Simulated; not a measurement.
# States layer by layer in La/Ni(100)

The density of states of La/Ni(100), projected onto the atoms of each layer (PBE, 6 × 6 k-points in the plane). Symbols along the top name the layers, the dashed line is the Fermi level. The brightest or darkest 1 % of values share one colour.

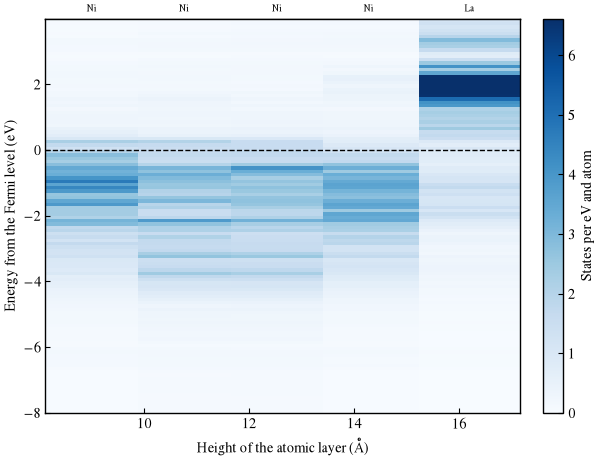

Within 1 eV of the Fermi level the Ni layer at 9.0 Å has the most states, 2.01 per eV and atom, and the La layer at 16.2 Å (one atom a cell, where full layers have four) the fewest, 1.24. There is one La atom to 24.8 Å² of surface. La sits on the upper face alone, in hollows; whether it would rather sit elsewhere isn't told here. The lower face is bare.

Unless a measurement is named, the values are calculated.

The run (relaxation of atoms and DOS, PBE, spin-polarised, LaNi16, 17 atoms, k-mesh 6×6×1, cutoff 420 eV) took 26 min on 4 threads of Intel Xeon Platinum 8259CL at 2.50GHz (Skylake/Cascade Lake), shared host.
